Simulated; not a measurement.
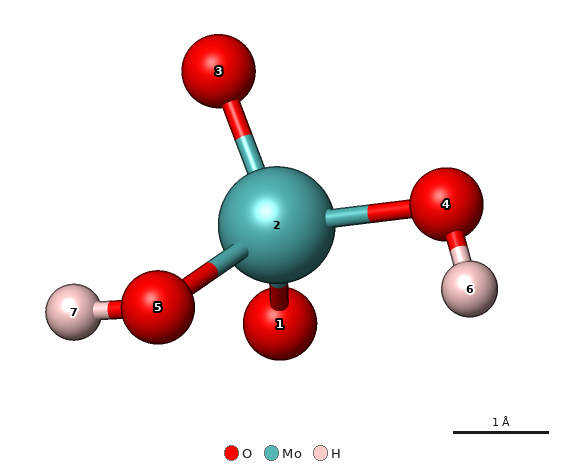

MoH$_{2}$O$_{4}$ (coarse preliminary run), before the relaxation. Style: ball-and-stick. Shown from a free direction.

The start comes from a force field.

Level of theory: RKS PBE-D4/def2-SVP.

Input
```yaml
crystal:
  periodic: [false, false, false]
  atoms:
    - {symbol: O, position_ang: [-0.166600, -2.020600, -0.212500]}
    - {symbol: Mo, position_ang: [0.079400, -0.267500, 0.307800]}
    - {symbol: O, position_ang: [1.170200, -0.260400, 1.725500]}
    - {symbol: O, position_ang: [-1.608900, 0.612000, 0.824400]}
    - {symbol: O, position_ang: [0.930700, 0.775900, -1.234100]}
    - {symbol: H, position_ang: [-2.132000, 0.800900, -0.036600]}
    - {symbol: H, position_ang: [1.788400, 0.291700, -1.420200]}
basis:
  gaussian: {orbitals: def2-SVP}
hamiltonian: {xc: pbe, dispersion: d4}
relax: {f_tol: 0.03, max_steps: 200}
```

Launched with:
```bash
dft run in.yaml --threads 4 --pin off --events-out ev --progress --plain --max-ram 10444MiB
```

Where does the relaxation end?

Answer. The largest move after the best rigid fit is that of H7, 0.55 Å. Largest moves by element: H 0.55 Å, O 0.49 Å, Mo 0.12 Å. Near-neighbour distances that change, for instance: Mo2–O5 2.047 → 1.886 Å, O1–Mo2 1.845 → 1.699 Å, Mo2–O3 1.789 → 1.699 Å, Mo2–O4 1.972 → 1.885 Å. Bond angles that change, for instance: Mo2–O5–H7 104.4° → 122.4°, Mo2–O4–H6 107.4° → 122.6°, O1–Mo2–O4 112.5° → 110.0°. Among other motions, groups turn about Mo2–O5 by about 75°, Mo2–O4 by about 55°. The energy falls by 1.291 eV in 16 accepted moves (18 points after the start). The largest force component goes from 5.1 to 0.0068 eV/Å. The line search rejected the trial steps at points 5, 11 of the run, counted from 0. The run took 22 s on 4 threads of Arm Neoverse V1 (shared host).

Final geometry:

```xyz
7

O    -0.4149   -1.9013   -0.1031
Mo    0.1016   -0.3110    0.1985
O     1.1051   -0.2951    1.5695
O    -1.3857    0.7989    0.5317
O     1.0554    0.3047   -1.3074
H    -2.2967    0.5423    0.2941
H     1.8964    0.7937   -1.2290
```

After the run, drawn alike:

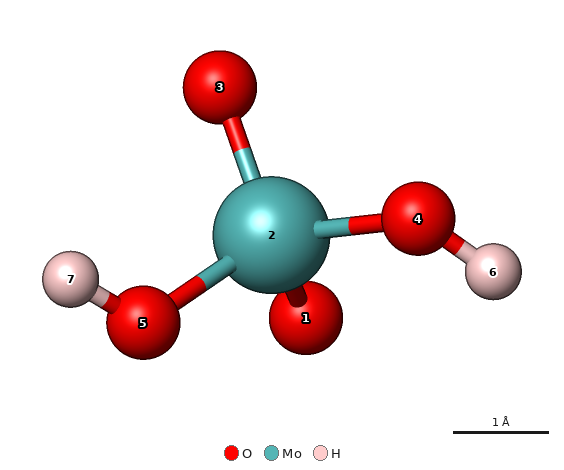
